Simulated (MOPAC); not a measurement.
Energy and gradient calculation, with input and output: C3H9FOSn

C3H9FOSn, computed with PM6, closed shell (MOPAC 23.2.5).

The geometry: force field.

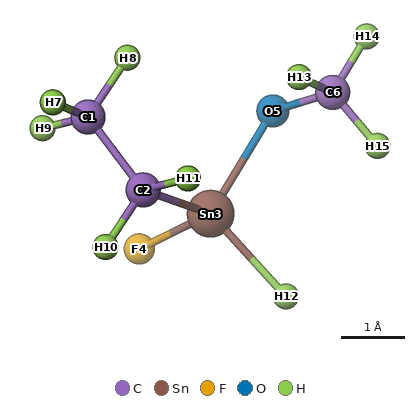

The structure as given in the input (ball-and-stick view, seen at a tilt; atoms are numbered from 1 in the order of the input). Sticks mark near contacts. Bond lengths as drawn: C–C 1.48 Å, C–H 1.05 to 1.15 Å, C–O 1.43 Å, C–Sn 2.12 Å, F–Sn 1.92 Å, H–Sn 1.81 Å and O–Sn 2.01 Å.

Input (calc.mop):
```
PM6 1SCF BONDS GRADIENTS DISP AUX(PRECISION=6) THREADS=1
C3H9FOSn, PM6

C     -1.975700 1    -0.167200 1    -0.284100 1
C     -1.111600 1    -0.186500 1     0.914400 1
Sn     0.726600 1    -1.101700 1     0.371500 1
F      0.521800 1    -2.951300 1    -0.088700 1
O      1.556500 1    -0.158400 1    -1.192100 1
C      1.849500 1     1.170700 1    -0.763600 1
H     -2.959800 1     0.355400 1    -0.008900 1
H     -1.511000 1     0.494300 1    -1.107800 1
H     -2.221600 1    -1.130400 1    -0.630000 1
H     -1.586100 1    -0.776500 1     1.744200 1
H     -0.922600 1     0.843400 1     1.311200 1
H      1.875400 1    -1.012200 1     1.763900 1
H      0.874500 1     1.722000 1    -0.485700 1
H      2.282600 1     1.712800 1    -1.594200 1
H      2.579600 1     1.134800 1     0.079300 1
```

Launch command:
```bash
mopac calc.mop
```

What the program printed:
```
MOPAC v23.2.5
PM6 CALCULATION RESULTS

 *  PM6        - The PM6 Hamiltonian to be used
 *  1SCF       - DO 1 SCF AND THEN STOP
 *  THREADS=1  - MULTI-THREADING NOT USED
 *  AUX        - OUTPUT AUXILIARY INFORMATION
 *  GRADIENTS  - ALL GRADIENTS TO BE PRINTED
 *  DISP       - PRINT DISPERSION AND HYDROGEN BOND ENERGIES
 *  BONDS      - FINAL BOND-ORDER MATRIX TO BE PRINTED
PM6 1SCF BONDS GRADIENTS DISP AUX(PRECISION=6) THREADS=1
 C3H9FOSn, PM6

   ATOM   CHEMICAL          X               Y               Z
  NUMBER   SYMBOL      (ANGSTROMS)     (ANGSTROMS)     (ANGSTROMS)

     1       C         -1.97570000  *  -0.16720000  *  -0.28410000  *
     2       C         -1.11160000  *  -0.18650000  *   0.91440000  *
     3      Sn          0.72660000  *  -1.10170000  *   0.37150000  *
     4       F          0.52180000  *  -2.95130000  *  -0.08870000  *
     5       O          1.55650000  *  -0.15840000  *  -1.19210000  *
     6       C          1.84950000  *   1.17070000  *  -0.76360000  *
     7       H         -2.95980000  *   0.35540000  *  -0.00890000  *
     8       H         -1.51100000  *   0.49430000  *  -1.10780000  *
     9       H         -2.22160000  *  -1.13040000  *  -0.63000000  *
    10       H         -1.58610000  *  -0.77650000  *   1.74420000  *
    11       H         -0.92260000  *   0.84340000  *   1.31120000  *
    12       H          1.87540000  *  -1.01220000  *   1.76390000  *
    13       H          0.87450000  *   1.72200000  *  -0.48570000  *
    14       H          2.28260000  *   1.71280000  *  -1.59420000  *
    15       H          2.57960000  *   1.13480000  *   0.07930000  *

          CARTESIAN COORDINATES

    NO.       ATOM           X           Y           Z

     1         C         -1.9757     -0.1672     -0.2841
     2         C         -1.1116     -0.1865      0.9144
     3        Sn          0.7266     -1.1017      0.3715
     4         F          0.5218     -2.9513     -0.0887
     5         O          1.5565     -0.1584     -1.1921
     6         C          1.8495      1.1707     -0.7636
     7         H         -2.9598      0.3554     -0.0089
     8         H         -1.5110      0.4943     -1.1078
     9         H         -2.2216     -1.1304     -0.6300
    10         H         -1.5861     -0.7765      1.7442
    11         H         -0.9226      0.8434      1.3112
    12         H          1.8754     -1.0122      1.7639
    13         H          0.8745      1.7220     -0.4857
    14         H          2.2826      1.7128     -1.5942
    15         H          2.5796      1.1348      0.0793

           Empirical Formula: C3 H9 O Sn F  =    15 atoms

      MOLECULAR POINT GROUP   :   C1

      RHF CALCULATION, NO. OF DOUBLY OCCUPIED LEVELS = 19

 -------------------------------------------------------------------------------
 PM6 1SCF BONDS GRADIENTS DISP AUX(PRECISION=6) THREADS=1
 C3H9FOSn, PM6

     1SCF WAS SPECIFIED, SO BFGS WAS NOT USED
     SCF FIELD WAS ACHIEVED

                              PM6 CALCULATION

          FINAL HEAT OF FORMATION =        -86.85501 KCAL/MOL =    -363.40135 KJ/MOL

          TOTAL ENERGY            =     -30585.58302 KCAL/MOL = ELECTRONIC ENERGY + CORE-CORE REPULSION
          ENERGY OF ATOMS         =      30498.72801 KCAL/MOL
                              SUM =        -86.85501 KCAL/MOL
          DISPERSION ENERGY       =          0.00000 KCAL/MOL
                              SUM =        -86.85501 KCAL/MOL = FINAL HEAT OF FORMATION

          TOTAL ENERGY            =      -1326.31641 EV
          ELECTRONIC ENERGY       =      -4424.80264 EV
          CORE-CORE REPULSION     =       3098.48623 EV
          COSMO AREA              =        152.87 SQUARE ANGSTROMS
          COSMO VOLUME            =        151.68 CUBIC ANGSTROMS

          GRADIENT NORM           =        143.60887          =       37.07965 PER ATOM
          IONIZATION POTENTIAL    =          9.906534 EV
          HOMO LUMO ENERGIES (EV) =         -9.907 -0.026
          NO. OF FILLED LEVELS    =         19
          MOLECULAR WEIGHT        =        198.7919         POINT GROUP:  C1

          MOLECULAR DIMENSIONS (Angstroms)

            Atom       Atom       Distance
            H    14    H    10     5.68405
            H     7    H    12     5.06628
            F     4    H    11     3.86551

          SCF CALCULATIONS        =          1

          WALL-CLOCK TIME         =      0.016 SECONDS
          COMPUTATION TIME        =      0.018 SECONDS

          LARGEST ATOMIC GRADIENTS

          Atom     Label                     Cartesian Gradients           Cartesian Coordinates       |Gradient|
                                           X          Y          Z        X          Y          Z

             3      Sn                 -44.285    -21.224    -69.066    0.72660   -1.10170    0.37150     84.746
             1       C                  24.655    -58.381     16.025   -1.97570   -0.16720   -0.28410     65.368
            12       H                  28.653      5.238     39.745    1.87540   -1.01220    1.76390     49.276
             4       F                   6.099     34.899     11.358    0.52180   -2.95130   -0.08870     37.204
             8       H                  14.519     21.051    -15.990   -1.51100    0.49430   -1.10780     30.160
             2       C                  -6.693     -1.032    -28.969   -1.11160   -0.18650    0.91440     29.750
            13       H                 -25.755     13.358      5.517    0.87450    1.72200   -0.48570     29.533
             9       H                   6.207     20.244     14.835   -2.22160   -1.13040   -0.63000     25.854
             6       C                  18.102    -11.259    -14.002    1.84950    1.17070   -0.76360     25.505
             7       H                 -17.294     11.473     10.677   -2.95980    0.35540   -0.00890     23.339

       FINAL  POINT  AND  DERIVATIVES

   PARAMETER     ATOM    TYPE            VALUE        GRADIENT
      1          1  C    CARTESIAN X    -1.975700     24.655088  KCAL/ANGSTROM
      2          1  C    CARTESIAN Y    -0.167200    -58.380584  KCAL/ANGSTROM
      3          1  C    CARTESIAN Z    -0.284100     16.024710  KCAL/ANGSTROM
      4          2  C    CARTESIAN X    -1.111600     -6.693140  KCAL/ANGSTROM
      5          2  C    CARTESIAN Y    -0.186500     -1.031803  KCAL/ANGSTROM
      6          2  C    CARTESIAN Z     0.914400    -28.968695  KCAL/ANGSTROM
      7          3 Sn    CARTESIAN X     0.726600    -44.285389  KCAL/ANGSTROM
      8          3 Sn    CARTESIAN Y    -1.101700    -21.224179  KCAL/ANGSTROM
      9          3 Sn    CARTESIAN Z     0.371500    -69.066453  KCAL/ANGSTROM
     10          4  F    CARTESIAN X     0.521800      6.098785  KCAL/ANGSTROM
     11          4  F    CARTESIAN Y    -2.951300     34.899218  KCAL/ANGSTROM
     12          4  F    CARTESIAN Z    -0.088700     11.357996  KCAL/ANGSTROM
     13          5  O    CARTESIAN X     1.556500     -2.485408  KCAL/ANGSTROM
     14          5  O    CARTESIAN Y    -0.158400    -15.682359  KCAL/ANGSTROM
     15          5  O    CARTESIAN Z    -1.192100      2.738119  KCAL/ANGSTROM
     16          6  C    CARTESIAN X     1.849500     18.102118  KCAL/ANGSTROM
     17          6  C    CARTESIAN Y     1.170700    -11.259288  KCAL/ANGSTROM
     18          6  C    CARTESIAN Z    -0.763600    -14.002148  KCAL/ANGSTROM
     19          7  H    CARTESIAN X    -2.959800    -17.294389  KCAL/ANGSTROM
     20          7  H    CARTESIAN Y     0.355400     11.472678  KCAL/ANGSTROM
     21          7  H    CARTESIAN Z    -0.008900     10.676990  KCAL/ANGSTROM
     22          8  H    CARTESIAN X    -1.511000     14.518841  KCAL/ANGSTROM
     23          8  H    CARTESIAN Y     0.494300     21.051255  KCAL/ANGSTROM
     24          8  H    CARTESIAN Z    -1.107800    -15.989811  KCAL/ANGSTROM
     25          9  H    CARTESIAN X    -2.221600      6.206732  KCAL/ANGSTROM
     26          9  H    CARTESIAN Y    -1.130400     20.243698  KCAL/ANGSTROM
     27          9  H    CARTESIAN Z    -0.630000     14.835407  KCAL/ANGSTROM
     28         10  H    CARTESIAN X    -1.586100     -6.458850  KCAL/ANGSTROM
     29         10  H    CARTESIAN Y    -0.776500     -8.166314  KCAL/ANGSTROM
     30         10  H    CARTESIAN Z     1.744200      7.666727  KCAL/ANGSTROM
     31         11  H    CARTESIAN X    -0.922600      1.666168  KCAL/ANGSTROM
     32         11  H    CARTESIAN Y     0.843400     12.500941  KCAL/ANGSTROM
     33         11  H    CARTESIAN Z     1.311200      2.653573  KCAL/ANGSTROM
     34         12  H    CARTESIAN X     1.875400     28.653468  KCAL/ANGSTROM
     35         12  H    CARTESIAN Y    -1.012200      5.238017  KCAL/ANGSTROM
     36         12  H    CARTESIAN Z     1.763900     39.745466  KCAL/ANGSTROM
     37         13  H    CARTESIAN X     0.874500    -25.754921  KCAL/ANGSTROM
     38         13  H    CARTESIAN Y     1.722000     13.358093  KCAL/ANGSTROM
     39         13  H    CARTESIAN Z    -0.485700      5.516523  KCAL/ANGSTROM
     40         14  H    CARTESIAN X     2.282600     -3.838217  KCAL/ANGSTROM
     41         14  H    CARTESIAN Y     1.712800      2.000533  KCAL/ANGSTROM
     42         14  H    CARTESIAN Z    -1.594200      8.486045  KCAL/ANGSTROM
     43         15  H    CARTESIAN X     2.579600      6.909113  KCAL/ANGSTROM
     44         15  H    CARTESIAN Y     1.134800     -5.019907  KCAL/ANGSTROM
     45         15  H    CARTESIAN Z     0.079300      8.325553  KCAL/ANGSTROM

   ATOM   CHEMICAL          X               Y               Z
  NUMBER   SYMBOL      (ANGSTROMS)     (ANGSTROMS)     (ANGSTROMS)

     1       C         -1.97570000  *  -0.16720000  *  -0.28410000  *
     2       C         -1.11160000  *  -0.18650000  *   0.91440000  *
     3      Sn          0.72660000  *  -1.10170000  *   0.37150000  *
     4       F          0.52180000  *  -2.95130000  *  -0.08870000  *
     5       O          1.55650000  *  -0.15840000  *  -1.19210000  *
     6       C          1.84950000  *   1.17070000  *  -0.76360000  *
     7       H         -2.95980000  *   0.35540000  *  -0.00890000  *
     8       H         -1.51100000  *   0.49430000  *  -1.10780000  *
     9       H         -2.22160000  *  -1.13040000  *  -0.63000000  *
    10       H         -1.58610000  *  -0.77650000  *   1.74420000  *
    11       H         -0.92260000  *   0.84340000  *   1.31120000  *
    12       H          1.87540000  *  -1.01220000  *   1.76390000  *
    13       H          0.87450000  *   1.72200000  *  -0.48570000  *
    14       H          2.28260000  *   1.71280000  *  -1.59420000  *
    15       H          2.57960000  *   1.13480000  *   0.07930000  *

                             CARTESIAN COORDINATES

   1    C       -1.975700000    -0.167200000    -0.284100000
   2    C       -1.111600000    -0.186500000     0.914400000
   3   Sn        0.726600000    -1.101700000     0.371500000
   4    F        0.521800000    -2.951300000    -0.088700000
   5    O        1.556500000    -0.158400000    -1.192100000
   6    C        1.849500000     1.170700000    -0.763600000
   7    H       -2.959800000     0.355400000    -0.008900000
   8    H       -1.511000000     0.494300000    -1.107800000
   9    H       -2.221600000    -1.130400000    -0.630000000
  10    H       -1.586100000    -0.776500000     1.744200000
  11    H       -0.922600000     0.843400000     1.311200000
  12    H        1.875400000    -1.012200000     1.763900000
  13    H        0.874500000     1.722000000    -0.485700000
  14    H        2.282600000     1.712800000    -1.594200000
  15    H        2.579600000     1.134800000     0.079300000

           Empirical Formula: C3 H9 O Sn F  =    15 atoms

      MOLECULAR POINT GROUP   :   C1

                  EIGENVALUES
 -37.68419 -28.36116 -26.97328 -23.54966 -21.08474 -17.39260 -15.79182 -15.49763
 -15.08339 -14.90023 -14.55101 -14.19149 -13.99366 -13.41833 -12.37055 -12.14362
 -11.11865 -10.71515  -9.90653  -0.02623   2.23155   2.56245   3.23726   3.85387
   4.50138   4.82999   5.13233   5.18094   5.39630   5.87149   5.94087   6.22718
   6.74732

              NET ATOMIC CHARGES AND DIPOLE CONTRIBUTIONS

  ATOM NO.   TYPE          CHARGE      No. of ELECS.   s-Pop       p-Pop
    1          C          -0.406801        4.4068     1.07447     3.33233
    2          C          -0.612327        4.6123     1.11408     3.49824
    3         Sn           1.362976        2.6370     1.12320     1.51383
    4          F          -0.536077        7.5361     1.97341     5.56267
    5          O          -0.677366        6.6774     1.85638     4.82099
    6          C          -0.167191        4.1672     1.09311     3.07408
    7          H           0.141720        0.8583     0.85828
    8          H           0.150269        0.8497     0.84973
    9          H           0.144346        0.8557     0.85565
   10          H           0.166813        0.8332     0.83319
   11          H           0.159997        0.8400     0.84000
   12          H          -0.103524        1.1035     1.10352
   13          H           0.116314        0.8837     0.88369
   14          H           0.146777        0.8532     0.85322
   15          H           0.114072        0.8859     0.88593
 DIPOLE           X         Y         Z       TOTAL
 POINT-CHG.    -0.053     3.973     3.952     5.604
 HYBRID        -0.554    -0.445    -0.834     1.096
 SUM           -0.608     3.528     3.117     4.747

          ATOMIC ORBITAL ELECTRON POPULATIONS

     Atom    s        px        py        pz
    1  C   1.07447   1.11074   1.15754   1.06405
    2  C   1.11408   1.20873   1.18798   1.10153
    3 Sn   1.12320   0.58440   0.40497   0.52445
    4  F   1.97341   1.98493   1.60781   1.96993
    5  O   1.85638   1.86908   1.34086   1.61105
    6  C   1.09311   1.10243   0.85317   1.11848
    7  H   0.85828
    8  H   0.84973
    9  H   0.85565
   10  H   0.83319
   11  H   0.84000
   12  H   1.10352
   13  H   0.88369
   14  H   0.85322
   15  H   0.88593

          BONDING CONTRIBUTION OF EACH M.O.

  0.1302  1.3656  1.9990  1.3846  1.9494  1.5781  1.7984  1.5898  1.5034  1.5249
  0.9441  0.2961  1.0319  1.8162  1.6433  1.9112  1.3784  1.2876  1.0798 -2.2555
 -1.4222 -1.4331 -1.6845 -1.7441 -1.9756 -1.9942 -1.9890 -1.9368 -1.9683 -1.9678
 -1.9629 -1.9337 -1.9443

            (VALENCIES)   BOND ORDERS

     1  C     (3.933)     2  C 1.011     9  H 0.973     7  H 0.971     8  H 0.970

     2  C     (3.872)     1  C 1.011    11  H 0.961    10  H 0.959     3 Sn 0.844    12  H 0.044     5  O 0.029
                          4  F 0.022

     3 Sn     (3.163)    12  H 0.886     2  C 0.844     5  O 0.721     4  F 0.669     6  C 0.012

     4  F     (0.736)     3 Sn 0.669    12  H 0.024     2  C 0.022     5  O 0.014

     5  O     (1.793)     6  C 0.967     3 Sn 0.721    12  H 0.029     2  C 0.029    13  H 0.015    15  H 0.014
                          4  F 0.014

     6  C     (3.891)    15  H 0.970    13  H 0.968     5  O 0.967    14  H 0.967     3 Sn 0.012

     7  H     (0.980)     1  C 0.971

     8  H     (0.977)     1  C 0.970

     9  H     (0.979)     1  C 0.973

    10  H     (0.972)     2  C 0.959

    11  H     (0.974)     2  C 0.961

    12  H     (0.989)     3 Sn 0.886     2  C 0.044     5  O 0.029     4  F 0.024

    13  H     (0.986)     6  C 0.968     5  O 0.015

    14  H     (0.978)     6  C 0.967

    15  H     (0.987)     6  C 0.970     5  O 0.014

 *                    *
 * JOB ENDED NORMALLY *
 *                    *

 TOTAL JOB TIME:             0.02 SECONDS

 == MOPAC DONE ==
```

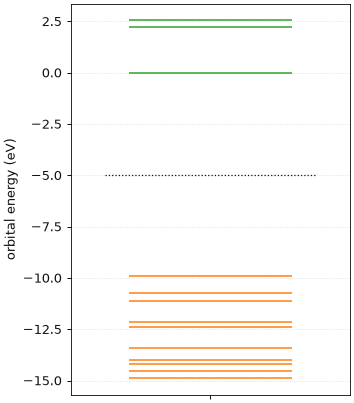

Orbital energies near the frontier; the dotted line parts filled from empty levels, and levels within 0.02 eV of each other stand side by side. Highest filled −9.91 eV, lowest empty −0.03 eV, 9.88 eV apart.

Summary:

| quantity | value |
| --- | --- |
| outcome | converged |
| total energy | −48.741229 hartree |
| dispersion energy | 0.000000 hartree |
| heat of formation | −86.86 kcal/mol |
| basis functions | 33 |
| largest force | 3.675 eV/Å |
| HOMO | −9.91 eV |
| LUMO | −0.03 eV |
| dipole moment | 4.75 D |
| hardware | 1 thread of Arm Neoverse N1, 98 GiB of memory available, shared host |
| peak memory | 0.12 GiB |

MOPAC's energies along a path are heats of formation.
